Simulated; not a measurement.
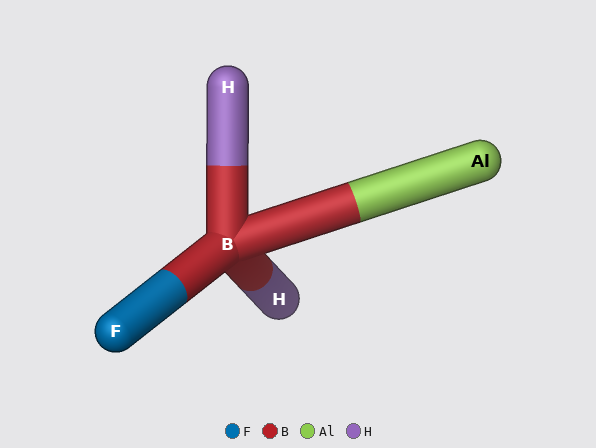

Charge 0, doublet. The geometry was computed by an optimisation with PBE-D4/def2-SVP. No frequency run is at hand to confirm it as a minimum. Method: UKS PBE-D4/def2-SVP.

**What is the dipole moment?**

1.41 D.

**Estimate the ⟨S²⟩ of the determinant.**

0.758.

Cost: the run behind this (5 atoms in its input) took 83 s on 2 threads of virtual AMD Turin. The host was shared, and the program was a development build.
